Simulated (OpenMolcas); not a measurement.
# CCSD(T)/cc-pVQZ (Cholesky decomposition) run of NH3 (ammonia)

Aim: the energy change on altering one bond length of NH3 (ammonia) at CCSD(T)/cc-pVQZ (Cholesky decomposition), from 2 runs. 

The results are computed with OpenMolcas 26.06.

### 1 The structure to begin with

The species is NH3 (4 atoms), meant as a singlet with charge 0. SMILES: `N`. Geometry: relaxed at PBE0-D4/def2-TZVP.

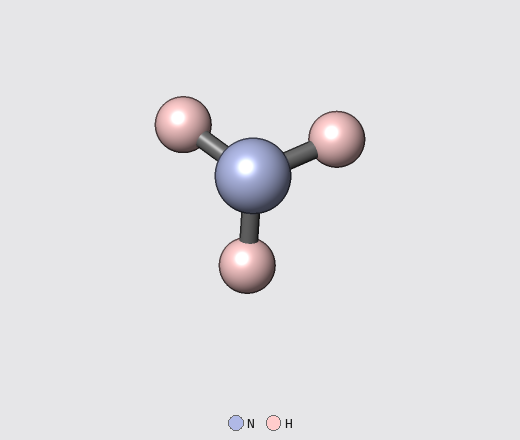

Viewed from a chosen angle; nitrogen light blue, hydrogen pink.

### 2 A single-point energy at CCSD(T)/cc-pVQZ (Cholesky decomposition)

job.inp

```
&GATEWAY
 BasLib=$CurrDir
 Coord
 4
 angstrom
 N       -0.069910       0.249470       0.110930
 H        0.490470      -0.301820       0.749180
 H       -0.887480      -0.301940      -0.118910
 H        0.466920       0.354280      -0.741200
 Basis=cc-pVQZ
 Group=NoSym

&SEWARD
 High

&SCF
 PrOrbitals=0

&CHCC
 Frozen=1

&CHT3
 Frozen=1
```

The basis set cc-pVQZ is read from a file made from the Basis Set Exchange's data (not shown).

Launch:

```console
export MOLCAS_MEM=1860
pymolcas job.inp > job.log
```

Log (excerpt; [...] marks lines left out):

```text
--- Start Module: gateway ---
[...]
--- Stop Module: gateway /rc=_RC_ALL_IS_WELL_ ---
[...]
      Basis functions          145
[...]
       Convergence after  10 Iterations
[...]
::    Total SCF energy                                -56.2230668409
[...]
      Total spin, S                                     0.0000000000
[...]
      Total electronic charge=   10.000000
      Total            charge=   -0.000000
[...]
      Dipole Moment (debye):
      Origin of the operator (angstrom)=   -0.0534    0.1904    0.0847
                   X=  3.9993E-01               Y= -1.4272E+00               Z= -6.3461E-01           Total=  1.6123E+00
      Quadrupole Moment (debye*angstrom):
[...]
--- Start Module: chcc ---
[...]
--- Stop Module: chcc /rc=_RC_ALL_IS_WELL_ ---
[...]
--- Start Module: cht3 ---
[...]
--- Stop Module: cht3 /rc=_RC_ALL_IS_WELL_ ---
[...]
```

Run time: 12 min. Hardware: 1 thread of Arm Neoverse V1, shared host; peak memory 0.76 GiB.

### 3 The distorted shape

job.inp

```
&GATEWAY
 BasLib=$CurrDir
 Coord
 4
 angstrom
 N       -0.016220       0.259952       0.025706
 H        0.544160      -0.291338       0.663956
 H       -0.833790      -0.291458      -0.204134
 H        0.466920       0.354280      -0.741200
 Basis=cc-pVQZ
 Group=NoSym

&SEWARD
 High

&SCF
 PrOrbitals=0

&CHCC
 Frozen=1

&CHT3
 Frozen=1
```

The basis set cc-pVQZ is read from a file made from the Basis Set Exchange's data (not shown).

Launch:

```console
export MOLCAS_MEM=1860
pymolcas job.inp > job.log
```

Log (excerpt; [...] marks lines left out):

```text
--- Start Module: gateway ---
[...]
--- Stop Module: gateway /rc=_RC_ALL_IS_WELL_ ---
[...]
      Basis functions          145
[...]
       Convergence after  10 Iterations
[...]
::    Total SCF energy                                -56.2148613056
[...]
      Total spin, S                                     0.0000000000
[...]
      Total electronic charge=   10.000000
      Total            charge=   -0.000000
[...]
      Dipole Moment (debye):
      Origin of the operator (angstrom)=   -0.0028    0.2003    0.0045
                   X=  3.9188E-01               Y= -1.4434E+00               Z= -6.2183E-01           Total=  1.6197E+00
      Quadrupole Moment (debye*angstrom):
[...]
--- Start Module: chcc ---
[...]
--- Stop Module: chcc /rc=_RC_ALL_IS_WELL_ ---
[...]
--- Start Module: cht3 ---
[...]
--- Stop Module: cht3 /rc=_RC_ALL_IS_WELL_ ---
[...]
```

Run time: 12 min. Hardware: 1 thread of Arm Neoverse V1, shared host; peak memory 0.76 GiB.

### 4 Outcome

Level: CCSD(T)/cc-pVQZ (Cholesky decomposition), 1 core orbital frozen.

```
                                                         quantity         value
                                        first shape: total energy  -56.49301 Eh
                  first shape: dipole moment (mean-field density)        1.61 D
                 first shape: HOMO energy (Hartree–Fock orbitals)     -11.63 eV
                 first shape: LUMO energy (Hartree–Fock orbitals)       3.04 eV
               first shape: HOMO–LUMO gap (Hartree–Fock orbitals)      14.66 eV
          first shape: correlation energy (1 core orbital frozen)    -269.9 mEh
                                      first shape: (T) correction     -8.70 mEh
                                    distorted shape: total energy  -56.48281 Eh
              distorted shape: dipole moment (mean-field density)        1.62 D
             distorted shape: HOMO energy (Hartree–Fock orbitals)     -11.68 eV
             distorted shape: LUMO energy (Hartree–Fock orbitals)       3.07 eV
           distorted shape: HOMO–LUMO gap (Hartree–Fock orbitals)      14.75 eV
      distorted shape: correlation energy (1 core orbital frozen)    -267.9 mEh
                                  distorted shape: (T) correction     -8.38 mEh
energy change with the N1–H4 bond shortened from 1.013 to 0.911 Å      0.278 eV
```

In words: With the N1–H4 bond shortened from 1.013 to 0.911 Å the energy rises by 0.28 eV (6.4 kcal/mol). The first shape isn't relaxed at this level, so the change isn't measured from a minimum. Mulliken charges (first shape) of the mean-field density run from -0.53 on N1 to +0.18 on H2; in a basis this large or diffuse they mean little. The triples (first shape) make up 3.2 % of the correlation energy. The triples (distorted shape) make up 3.1 % of the correlation energy.
